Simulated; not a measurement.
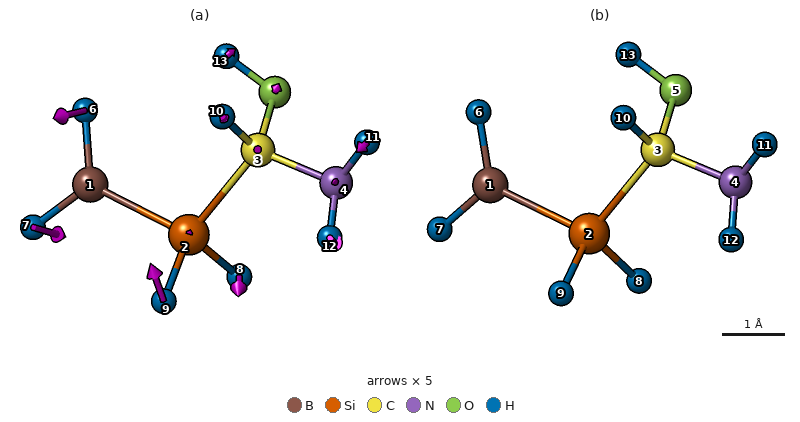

The structure of CH$_{8}$BNOSi before (left) and after (right) a relaxation, at one scale. The purple arrows give the displacements, magnified 5 times.

Style: ball-and-stick. Shown at a tilt.

The start comes from PBE-D4/def2-SVP.

Method: RKS PBE0-D4/def2-TZVP.

Input file:
```yaml
crystal:
  periodic: [false, false, false]
  atoms:
    - {symbol: B, position_ang: [-0.660727, 2.145810, 0.676185]}
    - {symbol: Si, position_ang: [-0.938771, 0.385648, -0.253847]}
    - {symbol: C, position_ang: [0.548030, -0.808438, 0.067344]}
    - {symbol: N, position_ang: [0.494099, -1.964652, -0.786201]}
    - {symbol: O, position_ang: [1.728503, -0.065750, -0.294270]}
    - {symbol: H, position_ang: [0.414995, 2.469439, 1.154259]}
    - {symbol: H, position_ang: [-1.561891, 2.959055, 0.768664]}
    - {symbol: H, position_ang: [-0.961689, 0.681476, -1.735608]}
    - {symbol: H, position_ang: [-2.279775, -0.232873, 0.095500]}
    - {symbol: H, position_ang: [0.607839, -1.048576, 1.167594]}
    - {symbol: H, position_ang: [1.137690, -2.702196, -0.471545]}
    - {symbol: H, position_ang: [-0.448017, -2.364670, -0.837358]}
    - {symbol: H, position_ang: [1.940113, 0.510927, 0.463984]}
basis:
  gaussian: {orbitals: def2-TZVP}
hamiltonian: {xc: pbe0, dispersion: d4}
relax: {f_tol: 0.005, max_steps: 150}
```

Command:
```bash
dft run in.yaml --threads 4 --pin off --events-out ev --progress --plain --max-ram 10444MiB
```

Summarise the run.

Answer. The largest moves after the best rigid fit, 0.17 Å, are those of H6 and H7. By element the largest moves are H 0.17 Å, O 0.04 Å, C 0.02 Å, N 0.02 Å, Si 0.02 Å, B 0.01 Å. Near-neighbour distances that change, for instance: Si2–C3 1.934 → 1.910 Å, B1–H6 1.221 → 1.198 Å, C3–H10 1.128 → 1.106 Å, Si2–H8 1.511 → 1.492 Å. Among the angles between lasting bonds that change: B1–Si2–H9 111.9° → 109.5°, Si2–C3–O5 105.7° → 108.0°, B1–Si2–H8 106.5° → 108.8°. The energy falls by 0.056 eV in 13 accepted moves (14 points after the start). The largest force component goes from 0.7 to 0.0045 eV/Å. The line search rejected the trial step at point 12 of the run, counted from 0.

The PBE0-D4/def2-TZVP relaxation behind this (13 atoms in its input) needed 54 s of wall time on 4 threads of Arm Neoverse V1. The host was shared, so the time is rough. The program was a development build.
